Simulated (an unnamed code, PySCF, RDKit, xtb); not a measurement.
**C2H6Mg: from the formula to a structure**

Task: start from the formula C2H6Mg, draw up candidate structures, narrow them down in stages, and characterise the one that lies lowest at 600 K.

Plan: many cheap relaxations first (GFN2-xTB), then density-functional screening, relaxation at PBE0-D4/def2-TZVP, vibrations and a final energy. The numbers are computed, not measured.

7 further runs of the same task are left out: 7 set aside as unsound or not needed.

## (1) Candidates

A program enumerates the bonding patterns with one Lewis structure each (two rings at most, one unusual centre or charged pair), with their diastereomers. O–O, O–halogen and N–halogen bonds and N–N–N chains are not drawn. That gives 2 candidates.

| label | SMILES | spin |
| --- | --- | --- |
| c628 | [CH3][Mg][CH3] | singlet |
| c975 | C[CH2][MgH] | singlet |

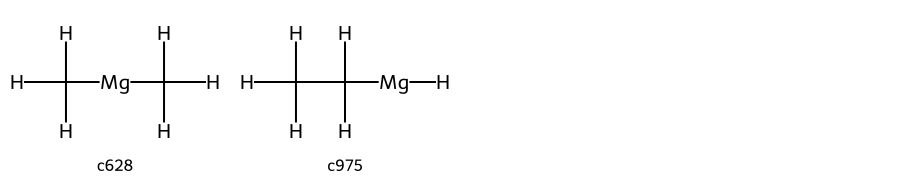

Structural formulas of the candidates.

Candidates are built by distance geometry, with a force field where one applies, in up to four conformers (letters a to d). 10 starts with atoms placed at random are added, to find patterns that the rules miss.

## (2) Cheap relaxation of all starts

All 12 starts are relaxed the same way. One of them, c920 (atoms placed at random), in full:

start.xyz

```xyz
9
c920
C     -0.312340    -1.771590     0.779490
C      0.619020     0.621380    -1.067380
Mg     1.285000     0.745850     1.294680
H      0.635460    -1.268750     1.528940
H      1.591430     0.690100    -1.698360
H      1.892760     0.679850    -0.505750
H     -0.630890     0.628620    -1.134070
H      0.737340    -0.716620    -1.121650
H      0.785440    -2.114020     0.069270
```

On the command line:

```sh
xtb start.xyz --gfn 2 --opt
```

What it wrote (excerpt; [...] marks lines left out):

```text
* xtb version 6.7.1
[...]
          :  # basis functions                  24          :
[...]
          :  # electrons                        16          :
[...]
          :  Hamiltonian                  GFN2-xTB          :
[...]
          :  net charge                          0          :
          :  unpaired electrons                  0          :
[...]
   *** convergence criteria satisfied after 25 iterations ***
[...]
   *** GEOMETRY OPTIMIZATION CONVERGED AFTER 48 ITERATIONS ***
[...]
   *** convergence criteria satisfied after 3 iterations ***
[...]
         ::                     SUMMARY                     ::
         :::::::::::::::::::::::::::::::::::::::::::::::::::::
         :: total energy              -7.756097677018 Eh    ::
         :: gradient norm              0.000252899393 Eh/a0 ::
         :: HOMO-LUMO gap              2.182308554412 eV    ::
         ::.................................................::
         :: SCC energy                -7.860933466315 Eh    ::
         :: -> isotropic ES            0.025746102819 Eh    ::
         :: -> anisotropic ES          0.003172733974 Eh    ::
         :: -> anisotropic XC          0.004703805683 Eh    ::
         :: -> dispersion             -0.003780223104 Eh    ::
         :: repulsion energy           0.104835789297 Eh    ::
         :: add. restraining           0.000000000000 Eh    ::
         :: total charge              -0.000000000000 e     ::
         :::::::::::::::::::::::::::::::::::::::::::::::::::::
[...]
         8        2.0000           -0.2948923              -8.0244 (HOMO)
         9                         -0.2146939              -5.8421 (LUMO)
[...]
     #   Z          covCN         q      C6AA      α(0)
     1   6 C        2.646    -0.293    36.106     9.830
     2   6 C        3.704    -0.171    23.989     7.002
     3  12 Mg       0.884     0.278   348.940    56.659
     4   1 H        0.948    -0.026     3.541     2.942
     5   1 H        0.925     0.054     2.271     2.357
     6   1 H        0.925     0.048     2.348     2.396
     7   1 H        0.925     0.048     2.348     2.396
     8   1 H        0.925     0.089     1.891     2.150
     9   1 H        0.965    -0.028     3.578     2.956
[...]
     #   Z sym  total        # sym  WBO       # sym  WBO       # sym  WBO
 ---------------------------------------------------------------------------
     1   6 C    3.286 --     3 Mg   1.422     4 H    0.930     9 H    0.921
     2   6 C    3.990 --     5 H    0.995     7 H    0.977     6 H    0.976
                             8 H    0.960
     3  12 Mg   1.710 --     1 C    1.422
     4   1 H    0.999 --     1 C    0.930
     5   1 H    0.997 --     2 C    0.995
     6   1 H    0.998 --     2 C    0.976
     7   1 H    0.998 --     2 C    0.977
     8   1 H    0.992 --     2 C    0.960
     9   1 H    0.999 --     1 C    0.921
 ---------------------------------------------------------------------------
[...]
molecular dipole:
                 x           y           z       tot (Debye)
 q only:        0.199       1.279      -0.075
   full:        0.533       1.572       0.507       4.412
molecular quadrupole (traceless):
[...]
          | TOTAL ENERGY               -7.756097677018 Eh   |
          | GRADIENT NORM               0.000252899393 Eh/α |
          | HOMO-LUMO GAP               2.182308554412 eV   |
           -------------------------------------------------
[...]
```

## (3) What the search left

12 of the 12 relaxations converged; 4 ended on a minimum already found. 8 distinct structures remain:

| label | start | SMILES after | spin | energy (kcal/mol) | note |
| --- | --- | --- | --- | --- | --- |
| c205 | random and drawn | C[CH2][MgH] | singlet | 0.0 |  |
| c628a | drawn | [CH3][Mg][CH3] | singlet | 23.0 |  |
| c920 | random | [CH2][Mg].[CH4] ‡ | singlet | 48.1 | fell apart |
| c446 | random | [CH2][Mg].[CH4] ‡ | singlet | 49.9 | fell apart |
| c508 | random | [CH][C][MgH].[H][H].[H][H] ‡ | singlet | 64.8 | fell apart |
| c420 | random | [CH2][C]1[H][MgH]1.[H][H] ‡ | singlet | 73.2 | loosely bound |
| c449 | random | [H]1[CH][C][MgH2]1.[H][H] ‡ | singlet | 80.7 | loosely bound |
| c008 | random | [CH3][C][MgH].[H][H] ‡ | singlet | 102.0 | loosely bound |

‡ marks the bonded skeleton alone, with all bonds drawn single: no Lewis structure was assigned that passes a check against the bond lengths.

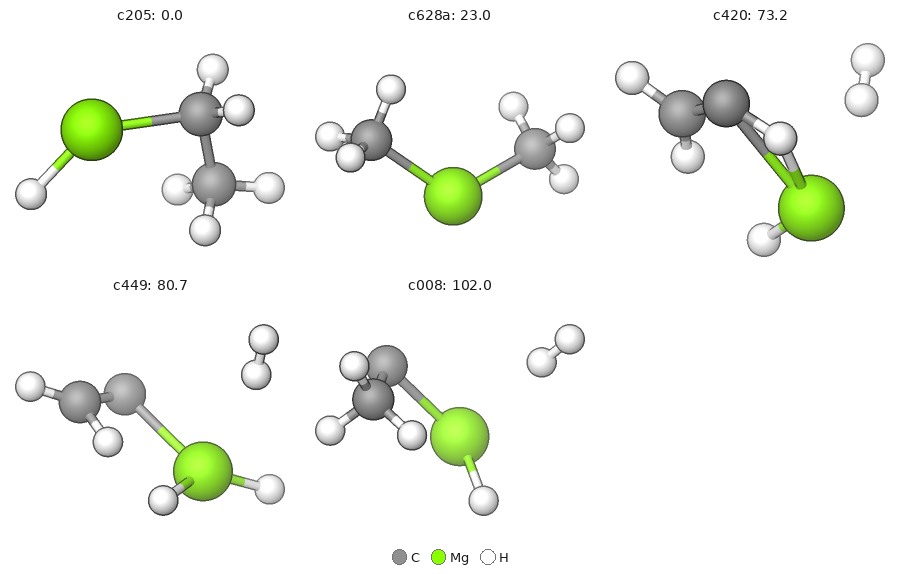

The 5 lowest minima that did not fall apart, with their GFN2-xTB energies in kcal/mol.

## (4) Single points on the low minima

A choice of the minima (the low ones first, few conformers of a pattern, up to a cap) and the lowest that fell apart get a single point at r2SCAN-D4/def2-SVP on the tight-binding geometry, and one at HF/STO-3G for comparison. The lowest singlets are also tried as triplets at the same geometry (label ending in t). The first, c205:

input.yaml

```yaml
crystal:
  periodic: [false, false, false]
  atoms:
    - {symbol: C, position_ang: [-0.198343, 1.191395, -0.217278]}
    - {symbol: C, position_ang: [-1.116462, 0.411896, 0.719868]}
    - {symbol: Mg, position_ang: [-0.659324, -1.535212, 0.053080]}
    - {symbol: H, position_ang: [0.850895, 0.916286, -0.052920]}
    - {symbol: H, position_ang: [-0.285840, 2.272673, -0.070156]}
    - {symbol: H, position_ang: [-2.144498, 0.751374, 0.557647]}
    - {symbol: H, position_ang: [-0.439136, 0.976954, -1.266585]}
    - {symbol: H, position_ang: [0.320010, -2.174469, -1.159218]}
    - {symbol: H, position_ang: [-0.860282, 0.670992, 1.751412]}
basis:
  gaussian:
    orbitals: def2-SVP
hamiltonian:
  xc: {name: r2SCAN}
  dispersion: d4
scf:
  lower_state_search: "off"
```

On the command line:

```sh
dft run input.yaml --threads 2 --pin off --max-ram 4350MiB --events-out events.jsonl --progress --plain --runs-dir runs
```

What it wrote (excerpt; [...] marks lines left out):

```text
Warning: RAYON_NUM_THREADS=2 ignored (pool sized by the plan → 2); use --threads N
Functional definition: r2SCAN
  name "r2SCAN"
[...]
843 factors; their error is unknown
[...]
mean field -7609.35467875 eV, -279.6386266382 hartree, gradient 2.2e-6 eV, S^2 0.000000; 0 other end points of the search recorded, 0 dependent functions left out
reference -7609.35469355 eV, -279.6386271822 hartree; 15, 15 occupied and 61, 61 virtual orbitals, 843 factors
Total energy: -7609.38735248 eV, -279.6398273758 hartree
Checks for a lower state left out: stability, starts, cluster_reference, orbital_swaps, neighbouring_geometries, increment
```

It took 2.1 s on 2 threads of AMD EPYC (Zen 3), shared host.

Relative energies in kcal/mol, each column from its lowest structure that stays in one piece:

| label | SMILES | spin | GFN2-xTB | HF/STO-3G | r2SCAN-D4/def2-SVP |
| --- | --- | --- | --- | --- | --- |
| c628a | [CH3][Mg][CH3] | singlet | 23.0 | 0.0 | 0.0 |
| c205 | C[CH2][MgH] | singlet | 0.0 | 13.0 | 6.0 |
| c920 | [CH2][Mg].[CH4] ‡ | singlet | 48.1 | 124.1 | 59.8 |
| c628at | [CH3][Mg][CH3] | triplet | – | – | 62.2 |
| c205t | C[CH2][MgH] | triplet | – | – | 79.2 |
| c420 | [CH2][C]1[H][MgH]1.[H][H] ‡ | singlet | 73.2 | 187.1 | 106.5 |
| c420t | [CH2][C]1[H][MgH]1.[H][H] ‡ | triplet | – | – | 126.6 |
| c449 | [H]1[CH][C][MgH2]1.[H][H] ‡ | singlet | 80.7 | 195.0 | 129.9 |

‡ marks the bonded skeleton alone, with all bonds drawn single: no Lewis structure was assigned that passes a check against the bond lengths.

## (5) Refinement at PBE0-D4/def2-TZVP

3 candidates are relaxed at PBE0-D4/def2-TZVP (chosen among the lowest in one piece, with other spins of them). The first, c628a:

input.yaml

```yaml
basis:
  gaussian: {orbitals: def2-TZVP}
crystal:
  periodic: [false, false, false]
  atoms:
    - {symbol: C, position_ang: [-1.992229, 0.811470, 1.603242]}
    - {symbol: C, position_ang: [0.925240, -1.295216, 0.685062]}
    - {symbol: Mg, position_ang: [-0.829106, -0.218853, 0.152226]}
    - {symbol: H, position_ang: [-1.527326, 1.771357, 1.840547]}
    - {symbol: H, position_ang: [-3.038997, 0.998634, 1.363585]}
    - {symbol: H, position_ang: [-1.957767, 0.197180, 2.506813]}
    - {symbol: H, position_ang: [0.707579, -2.349198, 0.871178]}
    - {symbol: H, position_ang: [1.258253, -0.855063, 1.628738]}
    - {symbol: H, position_ang: [1.756248, -1.247404, -0.019350]}
scf: {lower_state_search: off}
hamiltonian: {xc: pbe0, dispersion: d4}
relax: {f_tol: 0.003}
```

On the command line:

```sh
dft run input.yaml --threads 2 --pin off --max-ram 4350MiB --events-out events.jsonl --progress --plain --runs-dir runs
```

What it wrote (excerpt; [...] marks lines left out):

```text
Warning: RAYON_NUM_THREADS=2 ignored (pool sized by the plan → 2); use --threads N
[...]
Functional definition: PBE0
  name "PBE0"
[...]
912 factors; their error is unknown
[...]
mean field -7610.57776359 eV, -279.6835741771 hartree, gradient 3.3e-6 eV, S^2 0.000000; 0 other end points of the search recorded, 0 dependent functions left out
[...]
reference -7610.57779920 eV, -279.6835754857 hartree; 15, 15 occupied and 115, 115 virtual orbitals, 912 factors
relax step   1: F+E_penalty+E_count = -7610.66595239 eV  Δ(F+E_penalty+E_count) = +0.000e0 eV  max|allowed force component| = 1.207e0 eV/Å  Δτ_max = 0.0000 Å  (15 SCF iters, accepted)
[...]
relax step   3: F+E_penalty+E_count = -7610.95760949 eV  Δ(F+E_penalty+E_count) = -1.045e-1 eV  max|allowed force component| = 2.553e-1 eV/Å  Δτ_max = 0.1908 Å  (17 SCF iters, accepted)
[...]
Atom 0 at    -2.160282     0.942774     1.697806 Å, force    -0.000380    -0.000538    -0.000254 eV/Å
Atom 1 at     1.116182    -1.428779     0.664583 Å, force     0.000622     0.000667     0.000808 eV/Å
Atom 2 at    -0.522503    -0.242962     1.179653 Å, force     0.000292     0.000106     0.000973 eV/Å
Atom 3 at    -1.889775     2.000917     1.780192 Å, force    -0.000166     0.000026     0.000026 eV/Å
Atom 4 at    -2.964561     0.876677     0.957252 Å, force     0.000350     0.000084     0.000538 eV/Å
Atom 5 at    -2.589905     0.648240     2.661325 Å, force    -0.000005     0.000415    -0.000747 eV/Å
Atom 6 at     0.851067    -2.489806     0.605087 Å, force     0.000164    -0.000352    -0.000132 eV/Å
Atom 7 at     1.928002    -1.344130     1.395015 Å, force    -0.001012    -0.000255    -0.001216 eV/Å
Atom 8 at     1.533670    -1.150024    -0.308872 Å, force     0.000135    -0.000153     0.000004 eV/Å
Dipole moment:    -0.000276     0.000011    -0.000916 e Å
Checks for a lower state left out: stability, starts, cluster_reference, orbital_swaps, neighbouring_geometries, increment
```

Run time: 29 s. Hardware: 2 threads of AMD EPYC (Zen 3), shared host.

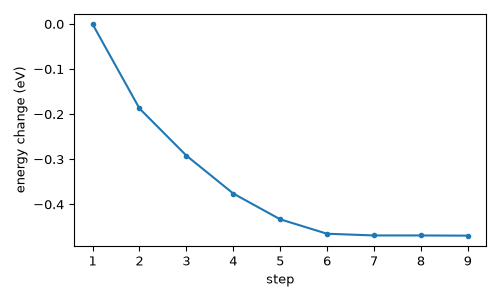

Energy along the run, all evaluated steps.

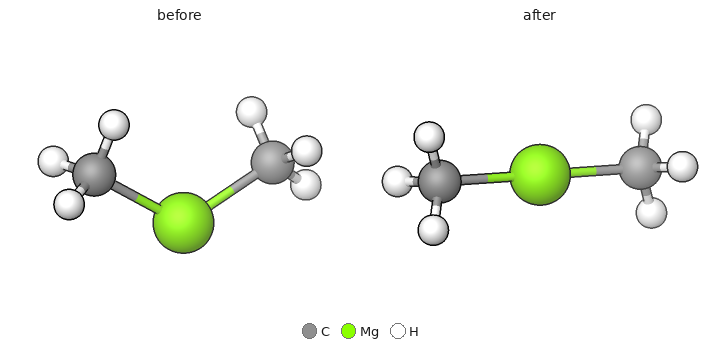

Before and after, at one scale.

After the run. Bond lengths: C1–Mg3 2.087 Å, C2–Mg3 2.087 Å, C1–H4 1.095 Å, C1–H5 1.095 Å, C1–H6 1.095 Å, C2–H7 1.095 Å, C2–H8 1.095 Å, C2–H9 1.095 Å. Some angles: C1–Mg3–C2 179.9°, Mg3–C1–H4 111.9°, Mg3–C1–H5 112.0°, Mg3–C1–H6 111.9°, Mg3–C2–H7 111.9°, Mg3–C2–H8 111.9°, Mg3–C2–H9 112.0°, H4–C1–H5 106.9°, H4–C1–H6 106.9°, H5–C1–H6 106.9°.

## (6) The relaxed candidates

| label | spin | r2SCAN-D4/def2-SVP (kcal/mol) | PBE0-D4/def2-TZVP, relaxed (kcal/mol) | time |
| --- | --- | --- | --- | --- |
| c628a | singlet | 0.0 | 0.0 | 29 s |
| c205 | singlet | 6.0 | 11.6 | 40 s |
| c628at | triplet | 62.2 | 57.0 | 2.7 min |

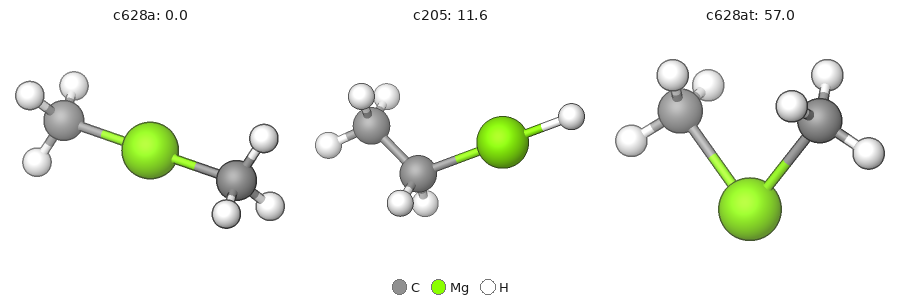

The relaxed structures, with energies at PBE0-D4/def2-TZVP in kcal/mol.

## (7) Harmonic analysis of the finalists

The lowest few in one piece go on as finalists. Harmonic vibrations at PBE0-D4/def2-TZVP test each finalist and give the zero-point energy and the thermal terms. The first, c628a:

input.yaml

```yaml
crystal:
  periodic: [false, false, false]
  atoms:
    - symbol: C
      position_ang: [-2.160282, 0.942774, 1.697806]
    - symbol: C
      position_ang: [1.116182, -1.428779, 0.664583]
    - symbol: Mg
      position_ang: [-0.522503, -0.242962, 1.179653]
    - symbol: H
      position_ang: [-1.889775, 2.000917, 1.780192]
    - symbol: H
      position_ang: [-2.964561, 0.876677, 0.957252]
    - symbol: H
      position_ang: [-2.589905, 0.648240, 2.661325]
    - symbol: H
      position_ang: [0.851067, -2.489806, 0.605087]
    - symbol: H
      position_ang: [1.928002, -1.344130, 1.395015]
    - symbol: H
      position_ang: [1.533670, -1.150024, -0.308872]
basis:
  gaussian: {orbitals: def2-TZVP}
hamiltonian: {xc: {name: PBE0}, dispersion: d4}
scf: {lower_state_search: "off"}
phonons: {}
```

On the command line:

```sh
dft run input.yaml --threads 2 --pin off --max-ram 4350MiB --events-out events.jsonl --progress --plain --runs-dir runs
```

What it wrote (excerpt; [...] marks lines left out):

```text
Warning: RAYON_NUM_THREADS=2 ignored (pool sized by the plan → 2); use --threads N
Functional definition: PBE0
  name "PBE0"
[...]
912 factors; their error is unknown
[...]
mean field -7611.05403719 eV, -279.7010769088 hartree, gradient 7.9e-6 eV, S^2 0.000000; 0 other end points of the search recorded, 0 dependent functions left out
[...]
reference -7611.05407869 eV, -279.7010784339 hartree; 15, 15 occupied and 115, 115 virtual orbitals, 912 factors
[...]
912 factors; their error is unknown
mean field -7611.05391363 eV, -279.7010723683 hartree, gradient 2.9e-6 eV, S^2 0.000000; 0 other end points of the search recorded, 0 dependent functions left out
[...]
reference -7611.05395514 eV, -279.7010738937 hartree; 15, 15 occupied and 115, 115 virtual orbitals, 912 factors
[...]
912 factors; their error is unknown
[...]
Atom 2 at    -0.522503    -0.242962     1.179653 Å, force     0.000281     0.000078     0.000975 eV/Å
Atom 3 at    -1.889775     2.000917     1.780192 Å, force    -0.000169     0.000076     0.000031 eV/Å
Atom 4 at    -2.964561     0.876677     0.957252 Å, force     0.000339     0.000076     0.000517 eV/Å
Atom 5 at    -2.589905     0.648240     2.661325 Å, force    -0.000005     0.000410    -0.000731 eV/Å
Atom 6 at     0.851067    -2.489806     0.605087 Å, force     0.000163    -0.000399    -0.000145 eV/Å
Atom 7 at     1.928002    -1.344130     1.395015 Å, force    -0.000992    -0.000251    -0.001198 eV/Å
Atom 8 at     1.533670    -1.150024    -0.308872 Å, force     0.000128    -0.000152     0.000012 eV/Å
Dipole moment:    -0.000277     0.000011    -0.000916 e Å
Vibrations: 11.20 110.45 110.50 434.67 506.23 506.31 589.54 589.59 632.69 1148.59 1148.93 1440.33 1440.36 1442.18 1442.21 3022.36 3024.14 3102.86 3102.97 3103.14 3103.27 cm⁻¹, zero-point energy 1.860539 eV
Checks for a lower state left out: stability, starts, cluster_reference, orbital_swaps, neighbouring_geometries, increment
```

Run time: 2.9 min. Hardware: 2 threads of AMD EPYC (Zen 3), shared host.

## (8) Zero-point energy and free-energy terms

At 600 K and 1 atm, ideal gas, rigid rotor and harmonic oscillator:

| label | SMILES | spin | point group | lowest mode (cm⁻¹) | zero-point (kcal/mol) | G − E (kcal/mol) |
| --- | --- | --- | --- | --- | --- | --- |
| c628a | [CH3][Mg][CH3] | singlet | D3d | 11 | 42.9 | -0.7 |
| c205 | C[CH2][MgH] | singlet | Cs | 149 | 42.9 | 1.7 |
| c628at | [CH3][Mg][CH3] | triplet | C2 | 73 | 41.9 | -5.1 |

Chiral structures get −RT ln 2 for their mirror image.

## (9) Energies at the top level

Single points at CCSD(T)/def2-TZVP on the refined geometries decide the order.

c628a, CCSD(T)/def2-TZVP:

input.yaml, as its differences from that of step 7:

```diff
@@ -22,5 +22,6 @@
 basis:
-  gaussian: {orbitals: def2-TZVP}
-hamiltonian: {xc: {name: PBE0}, dispersion: d4}
-scf: {lower_state_search: "off"}
-phonons: {}
+  gaussian:
+    orbitals: def2-TZVP
+correlation:
+  method: ccsd_t
+  frozen_orbitals: {C: 1, Mg: 1, H: 0}
```

On the command line:

```sh
dft run input.yaml --threads 2 --pin off --max-ram 4350MiB --events-out events.jsonl --progress --plain --runs-dir runs
```

What it wrote (excerpt; [...] marks lines left out):

```text
Warning: RAYON_NUM_THREADS=2 ignored (pool sized by the plan → 2); use --threads N
Functional definition: HF
  name "HF"
[...]
970 factors; integrals over basis functions are off by at most 1.3e-3 eV
[...]
mean field -7587.63909373 eV, -278.8405936081 hartree, gradient 8.1e-7 eV, S^2 0.000000; 0 other end points of the search recorded, 0 dependent functions left out
3 core orbitals not correlated: weight in the atoms' cores, before any rotation towards them, 1.000 or more for the frozen orbitals, at most 0.000 for the correlated occupied ones
reference -7587.63909373 eV, -278.8405936081 hartree; 12, 12 occupied and 115, 115 virtual orbitals, 970 factors
second order -15.20066496 eV of doubles, -0.00000000 eV of singles
cycle   1  -15.94156238 eV  change   -7.4e-1 eV  update   6.9e-2
[...]
cycle   9  -16.29588602 eV  change    1.1e-5 eV  update   9.2e-6
perturbative correction -0.45720883 eV, -0.0168021146 hartree
Total energy: -7604.39218858 eV, -279.4562584883 hartree
```

Wall time 30 s (2 threads of AMD EPYC (Zen 3), shared host); peak memory 0.79 GiB.

## (10) c205 at CCSD(T)/def2-TZVP

input.yaml

```yaml
crystal:
  periodic: [false, false, false]
  atoms:
    - {symbol: C, position_ang: [-0.204038, 1.507615, -0.183604]}
    - {symbol: C, position_ang: [-0.940842, 0.356275, 0.505916]}
    - {symbol: Mg, position_ang: [-0.487712, -1.579849, -0.168124]}
    - {symbol: H, position_ang: [0.881856, 1.427106, -0.070687]}
    - {symbol: H, position_ang: [-0.487091, 2.489704, 0.214560]}
    - {symbol: H, position_ang: [-2.024397, 0.505556, 0.409900]}
    - {symbol: H, position_ang: [-0.404194, 1.538432, -1.259430]}
    - {symbol: H, position_ang: [-0.116898, -3.157440, -0.719143]}
    - {symbol: H, position_ang: [-0.749664, 0.394488, 1.586462]}
basis:
  gaussian:
    orbitals: def2-TZVP
correlation:
  method: ccsd_t
  frozen_orbitals: {C: 1, Mg: 1, H: 0}
```

On the command line:

```sh
dft run input.yaml --threads 2 --pin off --max-ram 4350MiB --events-out events.jsonl --progress --plain --runs-dir runs
```

What it wrote (excerpt; [...] marks lines left out):

```text
Warning: RAYON_NUM_THREADS=2 ignored (pool sized by the plan → 2); use --threads N
Functional definition: HF
  name "HF"
[...]
973 factors; integrals over basis functions are off by at most 1.3e-3 eV
[...]
mean field -7587.21143344 eV, -278.8248773824 hartree, gradient 9.3e-6 eV, S^2 0.000000; 0 other end points of the search recorded, 0 dependent functions left out
3 core orbitals not correlated: weight in the atoms' cores, before any rotation towards them, 1.000 or more for the frozen orbitals, at most 0.000 for the correlated occupied ones
reference -7587.21143344 eV, -278.8248773824 hartree; 12, 12 occupied and 115, 115 virtual orbitals, 973 factors
second order -15.02006999 eV of doubles, -0.00000000 eV of singles
cycle   1  -15.75862686 eV  change   -7.4e-1 eV  update   7.3e-2
[...]
cycle   9  -16.15252503 eV  change    5.5e-6 eV  update   1.7e-5
perturbative correction -0.45055651 eV, -0.0165576465 hartree
Total energy: -7603.81451498 eV, -279.4350293750 hartree
```

Wall time 34 s (2 threads of AMD EPYC (Zen 3), shared host); peak memory 0.79 GiB.

(Part 1 of 2 ends here.)
